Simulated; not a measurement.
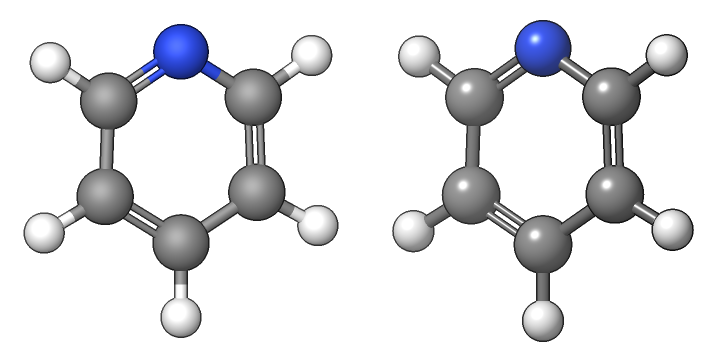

Two views of one molecule. Colours: carbon grey, nitrogen blue, hydrogen white.

Description:

It has 11 atoms: 5 carbon, 5 hydrogen and 1 nitrogen (C₅H₅N). Its SMILES string is `c1ccncc1`. Independent rings (smallest set): 1 of 6 members, 1 of them aromatic. All atoms lie on one plane. Coordination: 5 C trigonal planar; 1 N bent.

More results for the same structure follow; atom numbers are the same in all pictures, views and colours differ. The computed structure is the end point of a PBE0-D4/def2-TZVP optimisation.

### Geometry

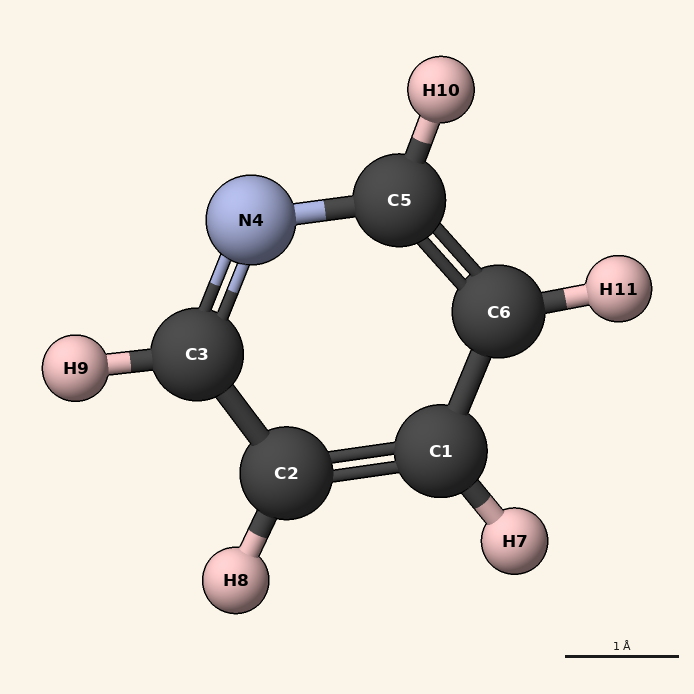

Numbered structure.

Give these bond angles: C2–C1–C6, C2–C1–H7, C3–N4–C5, C2–C3–N4, N4–C3–H9, C2–C3–H9, C1–C2–C3, C1–C2–H8, C3–C2–H8.

```json
{"angle": "C2–C1–C6", "degrees": "118.5"}
{"angle": "C2–C1–H7", "degrees": "120.7"}
{"angle": "C3–N4–C5", "degrees": "117.3"}
{"angle": "C2–C3–N4", "degrees": "123.7"}
{"angle": "N4–C3–H9", "degrees": "116.1"}
{"angle": "C2–C3–H9", "degrees": "120.2"}
{"angle": "C1–C2–C3", "degrees": "118.4"}
{"angle": "C1–C2–H8", "degrees": "121.3"}
{"angle": "C3–C2–H8", "degrees": "120.3"}
```

### Dipole moment

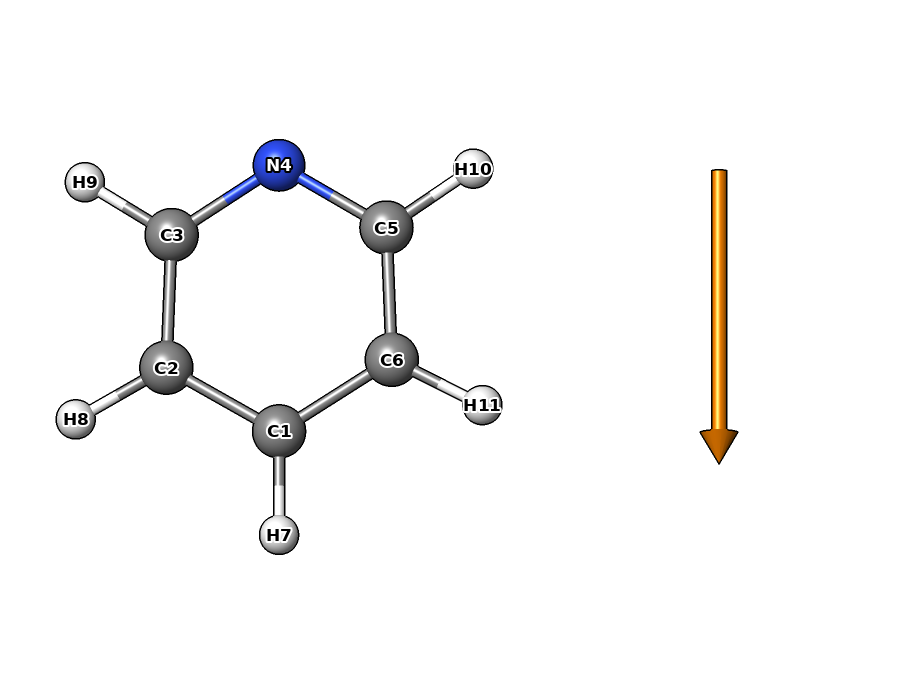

The arrow beside the molecule shows the direction of the dipole moment, from the negative to the positive end (its length means nothing). Method: RKS B3LYP-D4/def2-TZVPP.

> How large is the dipole moment?

2.22 D; it points from the side of N4, H9, H10 to the side of H7 (the outermost atoms at the two ends).

### Charges

The questions are on Mulliken charges. Method: RKS PBE-D4/def2-TZVPP.

> Which atom carries the highest charge (most positive or least negative)?

H7 (0.12 e).

> And the lowest?

N4 (−0.17 e).

Give the Mulliken charges atom by atom.

```json
{"atom": "C1", "value (e)": "−0.12"}
{"atom": "C2", "value (e)": "−0.08"}
{"atom": "C3", "value (e)": "−0.05"}
{"atom": "N4", "value (e)": "−0.17"}
{"atom": "C5", "value (e)": "−0.05"}
{"atom": "C6", "value (e)": "−0.08"}
{"atom": "H7", "value (e)": "0.12"}
{"atom": "H8", "value (e)": "0.11"}
{"atom": "H9", "value (e)": "0.10"}
{"atom": "H10", "value (e)": "0.10"}
{"atom": "H11", "value (e)": "0.11"}
```

### Thermal motion

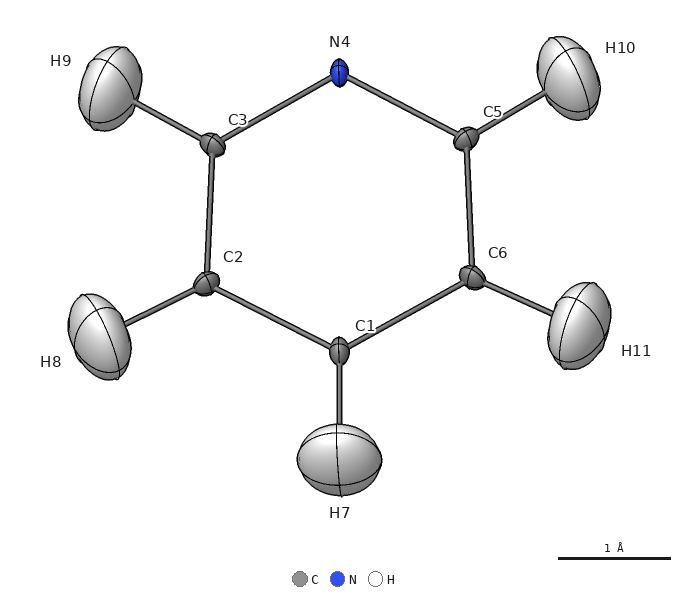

Displacement ellipsoids at the 50 % level, enlarged 2 times, from the internal vibrations of the free molecule (harmonic, no overall translation or rotation; no half-axis is drawn under 0.075 Å). Vibrations computed with RKS PBE0-D4/def2-TZVP. Temperature: 600 K.

> Which atom moves most?

H7, with U_eq = 0.0171 Å².

> Does H10 move more along its bond or across it?

Across it: the root-mean-square amplitude is 0.080 Å along the bond and up to 0.175 Å across, since bending and torsion are softer than stretching.

Give the displacement parameters, one line for each set of equivalent atoms.

```json
{"atom": "C1", "U_eq (Å²)": "0.0017", "rms amplitudes (Å)": "0.029, 0.042, 0.049"}
{"atom": "C2, C6", "U_eq (Å²)": "0.0018", "rms amplitudes (Å)": "0.030, 0.040, 0.053"}
{"atom": "C3, C5", "U_eq (Å²)": "0.0016", "rms amplitudes (Å)": "0.029, 0.039, 0.050"}
{"atom": "N4", "U_eq (Å²)": "0.0015", "rms amplitudes (Å)": "0.026, 0.041, 0.048"}
{"atom": "H7", "U_eq (Å²)": "0.0171", "rms amplitudes (Å)": "0.081, 0.121, 0.173"}
{"atom": "H8, H11", "U_eq (Å²)": "0.0169", "rms amplitudes (Å)": "0.080, 0.122, 0.171"}
{"atom": "H9, H10", "U_eq (Å²)": "0.0169", "rms amplitudes (Å)": "0.080, 0.116, 0.175"}
```

### Vibrations

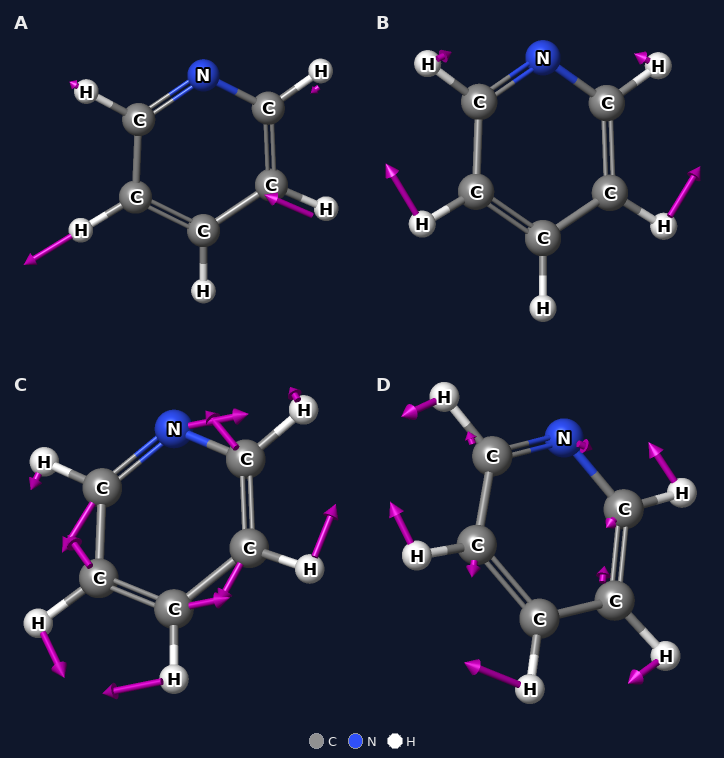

4 normal modes of one molecule or complex, as arrows. Harmonic vibrations computed with RKS PBE0-D4/def2-TZVP at a stationary point of the same level.

> Match the panels to the wavenumbers 1102 cm⁻¹, 1322 cm⁻¹, 1482 cm⁻¹, 3211 cm⁻¹.

A: 3211 cm⁻¹, out-of-phase stretching of 2 C–H bonds
B: 1102 cm⁻¹
C: 1322 cm⁻¹
D: 1482 cm⁻¹

Mulliken values depend strongly on the basis set and can even reverse the polarity of a bond.

Wall-clock times with 11 atoms in the input: PBE-D4/def2-TZVPP single point, 4 s; B3LYP-D4/def2-TZVPP single point, 7 s; PBE0-D4/def2-TZVP relaxation, 31 s; PBE0-D4/def2-TZVP vibrational analysis, 4.3 min. They ran on 4 threads of Arm Neoverse N1. Launch command: `dft run in.yaml --threads 4 --pin off --events-out ev --progress --plain --max-ram 10444MiB`. This isn't a like-for-like benchmark. The hosts were shared, and the program was a development build.
